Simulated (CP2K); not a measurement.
**CH4Ge (SMILES [CH3][GeH]) at MP2/ccGRB-D (core potential, ngrids 5)**

What is the energy change on altering one bond length of CH4Ge at MP2/ccGRB-D (core potential, ngrids 5)? 

The results are computed with CP2K 2026.2.

3 further runs of the same task are left out: 3 set aside as unsound or not needed.

### Step 1. The system as given

CH4Ge: 6 atoms, total charge 0, spin state singlet. SMILES: `[CH3][GeH]`. Geometry: a GFN2-xTB relaxation, a rough one for these elements and not checked as a minimum.

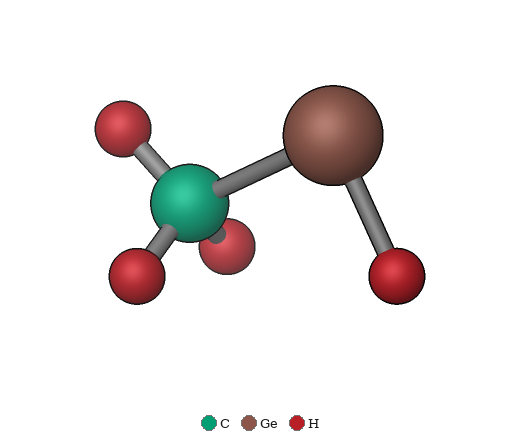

The structure, seen from a chosen angle (carbon teal, germanium brown, hydrogen red).

### Step 2. A single-point energy at MP2/ccGRB-D (core potential, ngrids 5)

molecule.pdb reads:

```
HETATM    1 C    MOL A   1      -0.086  -0.392  -0.391  1.00  0.00           C
HETATM    2 Ge   MOL A   1       0.858   0.248   1.278  1.00  0.00          GE
HETATM    3 H    MOL A   1      -1.163  -0.423  -0.229  1.00  0.00           H
HETATM    4 H    MOL A   1       0.239  -1.388  -0.693  1.00  0.00           H
HETATM    5 H    MOL A   1       0.099   0.290  -1.220  1.00  0.00           H
HETATM    6 H    MOL A   1       0.053   1.666   1.255  1.00  0.00           H
END
```

gas.inp reads:

```
&GLOBAL
 PROJECT gas
 RUN_TYPE ENERGY
 PRINT_LEVEL MEDIUM
&END

&FORCE_EVAL
 METHOD QUICKSTEP
 &DFT
  BASIS_SET_FILE_NAME BASIS_ccGRB_UZH
  POTENTIAL_FILE_NAME POTENTIAL_UZH
  CHARGE 0
  MULTIPLICITY 1
  &QS
   METHOD GPW
   EPS_DEFAULT 1.0E-10
  &END
  &MGRID
   CUTOFF 350
   REL_CUTOFF 60
   NGRIDS 5
  &END
  &POISSON
   PERIODIC NONE
   POISSON_SOLVER MT
   &MT
    ALPHA 7
    REL_CUTOFF 1.5
   &END
  &END
  &SCF
   SCF_GUESS ATOMIC
   EPS_SCF 1.0E-06
   MAX_SCF 150
   ADDED_MOS 5
   &DIAGONALIZATION
    ALGORITHM STANDARD
   &END
   &MIXING
    METHOD DIRECT_P_MIXING
    ALPHA 0.4
   &END
  &END
  &XC
   &XC_FUNCTIONAL NONE
   &END
   &HF
    FRACTION 1
    &SCREENING
     EPS_SCHWARZ 1.0E-09
     SCREEN_ON_INITIAL_P F
    &END
    &INTERACTION_POTENTIAL
     POTENTIAL_TYPE COULOMB
    &END
    &MEMORY
     MAX_MEMORY 1050
    &END
   &END
   &WF_CORRELATION
    &MP2
     METHOD DIRECT_CANONICAL
    &END
    MEMORY 900
   &END
  &END
  &PRINT
   &MOMENTS
    PERIODIC F
    REFERENCE COM
    MAX_MOMENT 1
   &END
   &MO ON
    ENERGIES T
    OCCUPATION_NUMBERS T
    NDIGITS 6
    &EACH
     QS_SCF 0
    &END
    ADD_LAST NUMERIC
   &END
   &HIRSHFELD OFF
   &END
  &END
 &END
 &SUBSYS
  &CELL
   ABC [angstrom] 11 12.1 11.5
   PERIODIC NONE
  &END
  &TOPOLOGY
   COORD_FILE_NAME molecule.pdb
   COORD_FILE_FORMAT PDB
   CONN_FILE_FORMAT OFF
   &CENTER_COORDINATES
   &END
  &END
  &KIND C
   BASIS_SET ccGRB-D-q4
   POTENTIAL GTH-PBE0-q4
  &END
  &KIND Ge
   BASIS_SET ccGRB-D-q4
   POTENTIAL GTH-PBE0-q4
  &END
  &KIND H
   BASIS_SET ccGRB-D-q1
   POTENTIAL GTH-PBE0-q1
  &END
 &END
&END
```

Started as:

```
$ OMP_NUM_THREADS=1 cp2k.psmp -i gas.inp -o gas.out
```

The program printed:

```text
CP2K| version string:                                       CP2K version 2026.2
 CP2K| Input file name                                                   gas.inp

 GLOBAL| Basis set file name                                     BASIS_ccGRB_UZH
 GLOBAL| Potential file name                                       POTENTIAL_UZH
 GLOBAL| Coordinate file name                                       molecule.pdb
 GLOBAL| Method name                                                        CP2K
 GLOBAL| Project name                                                        gas
 GLOBAL| Run type                                                         ENERGY
 GLOBAL| FFT library                                                       FFTW3
 GLOBAL| Diagonalization library                                       ScaLAPACK
 GLOBAL| Global print level                                               MEDIUM
 GLOBAL| Total number of message passing processes                             1
 GLOBAL| Number of threads for this process                                    1
 GLOBAL| CPU model name                                 Intel(R) Xeon(R) 6975P-C

 CELL| Volume [angstrom^3]:                                          1530.650000
 CELL| Vector a [angstrom]:      11.000     0.000     0.000   |a| =    11.000000
 CELL| Vector b [angstrom]:       0.000    12.100     0.000   |b| =    12.100000
 CELL| Vector c [angstrom]:       0.000     0.000    11.500   |c| =    11.500000
 CELL| Angle (b,c), alpha [degree]:                                    90.000000
 CELL| Angle (a,c), beta  [degree]:                                    90.000000
 CELL| Angle (a,b), gamma [degree]:                                    90.000000
 CELL| Numerically orthorhombic:                                             YES
 CELL| Periodicity                                                          NONE

 DFT| Spin restricted Kohn-Sham (RKS) calculation                            RKS
 DFT| Multiplicity                                                             1
 DFT| Number of spin states                                                    1
 DFT| Charge                                                                   0
 DFT| Self-interaction correction (SIC)                                       NO
 DFT| Cutoffs: density                                              1.000000E-10
 DFT|          gradient                                             1.000000E-10
 DFT|          tau                                                  1.000000E-10
 DFT|          cutoff_smoothing_range                               0.000000E+00
 DFT| XC density smoothing                                                  NONE
 DFT| XC derivatives                                                          PW

 FUNCTIONAL| NO EXCHANGE-CORRELATION FUNCTIONAL USED.

 QS| Method:                                                                 GPW
 QS| Density plane wave grid type                        NON-SPHERICAL FULLSPACE
 QS| Number of grid levels:                                                    5
 QS| Density cutoff [a.u.]:                                                175.0
 QS| Multi grid cutoff [a.u.]: 1) grid level                               175.0
 QS|                           2) grid level                                58.3
 QS|                           3) grid level                                19.4
 QS|                           4) grid level                                 6.5
 QS|                           5) grid level                                 2.2
 QS| Grid level progression factor:                                          3.0
 QS| Relative density cutoff [a.u.]:                                        30.0
 QS| Interaction thresholds: eps_pgf_orb:                                1.0E-05
 QS|                         eps_filter_matrix:                          0.0E+00
 QS|                         eps_core_charge:                            1.0E-12
 QS|                         eps_rho_gspace:                             1.0E-10
 QS|                         eps_rho_rspace:                             1.0E-10
 QS|                         eps_gvg_rspace:                             1.0E-05
 QS|                         eps_ppl:                                    1.0E-02
 QS|                         eps_ppnl:                                   1.0E-07

 ATOMIC KIND INFORMATION

  1. Atomic kind: C                                     Number of atoms:       1

     Orbital Basis Set                                                ccGRB-D-q4

       Number of orbital shell sets:                                           2
       Number of orbital shells:                                               5
       Number of primitive Cartesian functions:                                5
       Number of Cartesian basis functions:                                   14
       Number of spherical basis functions:                                   13
       Norm type:                                                              2

       Atomic covalent radius [Angstrom]:                                  0.770

       Atomic van der Waals radius [Angstrom]:                             1.700

     GTH Potential information for                                   GTH-PBE0-q4
       Gaussian exponent of the core charge distribution:               4.321387
       Electronic configuration (s p d ...):                       2   2   0   0

  2. Atomic kind: Ge                                    Number of atoms:       1

     Orbital Basis Set                                                ccGRB-D-q4

[... 128 lines left out ...]
  Step     Update method      Time    Convergence         Total energy    Change
[... 7 lines left out ...]
     6 P_Mix/Diag. 0.40E+00    0.7     0.08740263       -11.4554061740 -3.56E-02
     7 DIIS/Diag.  0.69E-02    0.7     0.06114611       -11.4786717198 -2.33E-02
     8 DIIS/Diag.  0.75E-03    0.8     0.00042783       -11.5171096181 -3.84E-02
     9 DIIS/Diag.  0.58E-03    0.8     0.00186643       -11.5171097309 -1.13E-07
    10 DIIS/Diag.  0.18E-02    0.8     0.00127182       -11.5171057335  4.00E-06
    11 DIIS/Diag.  0.37E-04    0.8     0.00006482       -11.5171104643 -4.73E-06
    12 DIIS/Diag.  0.12E-04    0.8     0.00001764       -11.5171104679 -3.54E-09
    13 DIIS/Diag.  0.35E-05    0.8     0.00000186       -11.5171104681 -1.97E-10
    14 DIIS/Diag.  0.11E-05    0.8     0.00000150       -11.5171104681 -9.43E-12
    15 DIIS/Diag.  0.18E-06    0.8     0.00000031       -11.5171104681 -1.49E-12

  *** SCF run converged in    15 steps ***

  Electronic density on regular grids:        -11.9999999998        0.0000000002
  Core density on regular grids:               11.9999999981       -0.0000000019
  Total charge density on r-space grids:       -0.0000000017
  Total charge density g-space grids:          -0.0000000017

  Overlap energy of the core charge distribution:               0.00000115463357
  Self energy of the core charge distribution:                -27.37020411837133
  Core Hamiltonian energy:                                      7.84167726458986
  Hartree energy:                                              11.89577269849459
  Exchange-correlation energy:                                  0.00000000000000
  Hartree-Fock Exchange energy:                                -3.88435746741667

  Total energy:                                               -11.51711046806997

 MO| EIGENVALUES AND OCCUPATION NUMBERS
 MO|
 MO|  Index      Eigenvalue [a.u.]        Eigenvalue [eV]             Occupation
 MO|      1              -0.936498             -25.483419               2.000000
 MO|      2              -0.650061             -17.689052               2.000000
 MO|      3              -0.552441             -15.032687               2.000000
[... 7 lines of this table left out ...]
 MO|     11               0.225313               6.131080               0.000000
 MO| Sum:                                                              12.000000
 MO| E(Fermi):           -0.322786 a.u.         -8.783441 eV
 MO| Band gap:            0.349843 a.u.          9.519713 eV

 !-----------------------------------------------------------------------------!
                     Mulliken Population Analysis

 #  Atom  Element  Kind  Atomic population                           Net charge
       1     C        1          4.285379                             -0.285379
       2     GE       2          3.853732                              0.146268
       3     H        3          0.939633                              0.060367
       4     H        3          0.941244                              0.058756
       5     H        3          0.939571                              0.060429
       6     H        3          1.040442                             -0.040442
 # Total charge                             12.000000                  0.000000

 !-----------------------------------------------------------------------------!

 ELECTRIC/MAGNETIC MOMENTS
  Reference Point [Bohr]             11.97116555     11.45683299     12.67019080
  Charges
    Electronic=    -12.00000000    Core=    12.00000000    Total=     0.00000000
  Dipoles are based on the traditional operator.
  Dipole moment [Debye]
    X= -0.2118378E+00 Y= -0.3103580E+00 Z= -0.4937858E+00  Total=      0.6205012

 MP2 section
 -----------

  Used number of processes per group:                                          1
  Maximum allowed memory usage per MPI process:                       900.00 MiB
  Available memory per MPI process for MP2:                           900.00 MiB

  Canonical Direct Methods:
  Maximum used batch size:                                                     6
  Number of integral recomputations:                                           1

  Total MP2 Time=                                                       0.366826
  MP2 Coulomb Energy =                                         -0.17526415207693
  MP2 Exchange Energy =                                         0.13457632828114
  MP2 Energy SO component (singlet) =                          -0.17526415207693
  MP2 Energy SS component (triplet) =                          -0.04068782379579
  Scaling factor SO                 =                           1.00000000000000
  Scaling factor SS                 =                           1.00000000000000
  Second order perturbation energy  =                          -0.21595197587272

 ENERGY| Total FORCE_EVAL ( QS ) energy [hartree]            -11.733062443942694

 MEMORY| Estimated peak process memory [MiB]                                1037

 -------------------------------------------------------------------------------
 ----                             MULTIGRID INFO                            ----
 -------------------------------------------------------------------------------
 count for grid        1:           4905          cutoff [a.u.]          175.00
 count for grid        2:           3128          cutoff [a.u.]           58.33
 count for grid        3:           1595          cutoff [a.u.]           19.44
 count for grid        4:            322          cutoff [a.u.]            6.48
 count for grid        5:              0          cutoff [a.u.]            2.16
 total gridlevel count  :           9950

 -------------------------------------------------------------------------------
 -                                                                             -
 -                                T I M I N G                                  -
 -                                                                             -
 -------------------------------------------------------------------------------
 SUBROUTINE                       CALLS  ASD         SELF TIME        TOTAL TIME
                                MAXIMUM       AVERAGE  MAXIMUM  AVERAGE  MAXIMUM
 CP2K                                 1  1.0    0.215    0.215   14.145   14.145
 qs_energies                          1  2.0    0.000    0.000   12.815   12.815
 scf_env_do_scf                       1  3.0    0.000    0.000   11.965   11.965
 scf_env_do_scf_inner_loop           15  4.0    0.002    0.002   11.965   11.965
 fft_wrap_pw1pw2                    188  9.2    0.005    0.005    8.744    8.744
 fft_wrap_pw1pw2_180                 63  9.7    1.138    1.138    8.000    8.000
 qs_ks_update_qs_env                 15  5.0    0.000    0.000    7.169    7.169
 rebuild_ks_matrix                   15  6.0    0.000    0.000    7.168    7.168
 qs_ks_build_kohn_sham_matrix        15  7.0    0.004    0.004    7.168    7.168
 qs_rho_update_rho_low               16  5.0    0.000    0.000    5.074    5.074
 calculate_rho_elec                  16  6.0    0.088    0.088    5.074    5.074
 density_rs2pw                       16  7.0    0.002    0.002    4.668    4.668
 fft3d_s                            189 11.2    3.501    3.501    3.517    3.517
 sum_up_and_integrate                15  8.0    0.000    0.000    2.815    2.815
 integrate_v_rspace                  15  9.0    0.001    0.001    2.815    2.815
 -------------------------------------------------------------------------------

 -------------------------------------------------------------------------------
```

Wall time 15 s (1 thread of Intel Xeon 6975P-C (Granite Rapids), shared host); peak memory 1 GiB.

(Continued in part 2 of 2.)
